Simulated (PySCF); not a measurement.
C₅H₁₅NOSi

```xyz
23

C    -2.8335    0.6268   -0.7014
C    -1.3446    0.3379   -0.8371
C    -0.7211   -0.4010    0.3551
C    -1.3354   -1.7801    0.6003
Si    1.1481   -0.5549    0.1582
O     1.8481   -1.5044    1.3454
N     1.7979    1.0441    0.2000
C     3.1632    1.3940   -0.1078
H    -3.4268   -0.2976   -0.6373
H    -3.0425    1.2174    0.2058
H    -3.2092    1.1974   -1.5650
H    -0.8115    1.2915   -0.9986
H    -1.1681   -0.2513   -1.7555
H    -0.8809    0.2163    1.2627
H    -1.2486   -2.4158   -0.2971
H    -0.8208   -2.3048    1.4190
H    -2.4043   -1.7208    0.8599
H     1.4860   -1.3093   -1.0865
H     1.9127   -1.0795    2.2063
H     1.1524    1.8245    0.1888
H     3.3092    1.7453   -1.1472
H     3.8136    0.5165    0.0310
H     3.5489    2.1797    0.5648
```

Geometry: PBE0-D3(BJ)/def2-SVP.

Computed with PySCF, PBE0/pcSseg-1, SCF density, gas phase, non-relativistic.

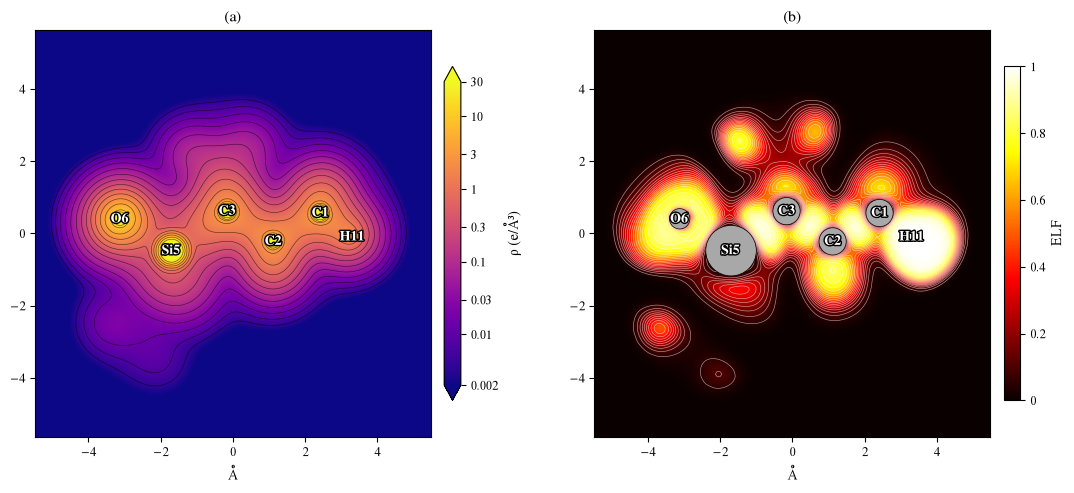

Figure 1. (a) total electron density; (b) ELF on the plane of atoms C3, Si5 and O6. Grey discs cover the atomic cores in the ELF map.

**Interpret the plot.**

- The plane passes through C, Si, O and H nuclei.
- C–C (1.52 Å): ρ at the midpoint is about 1.6 e/Å³; the ELF peaks at about 0.95 between the atoms, as expected for a shared electron pair.
- Si–O (1.67 Å): the density is about 1.1 e/Å³ at the midpoint; the ELF peaks at about 0.85 between the atoms (a shared but strongly polarised pair).
- C–Si (1.89 Å): ρ is about 0.98 e/Å³ halfway; the ELF peaks at about 0.95 between the atoms (localised, covalent bonding).
- The ELF also peaks beside O6, away from the bonds: lone-pair regions.

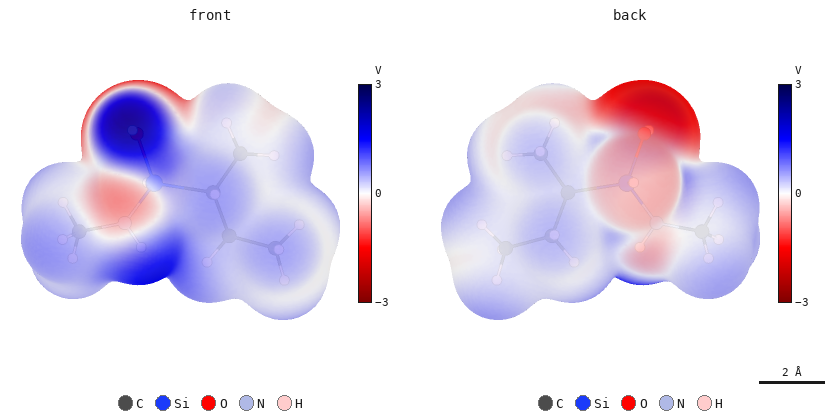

Figure 2. The molecular electrostatic potential painted on the density surface at 0.002 e/bohr³, seen from the front and from behind; the colour scale runs from red (negative) to blue (positive).

**Where is the surface potential most negative and most positive?**

The most negative region (about −1.8 V) lies over O6, the most positive (about +2.1 V) over H19. O6 is a likely acceptor of a hydrogen bond.

Cost: the PBE0/pcSseg-1 NMR shielding run behind this (23 atoms in its input) took 1.7 min on one thread of Arm Neoverse N1, with a peak memory of 1 GiB. The host was shared with other jobs.
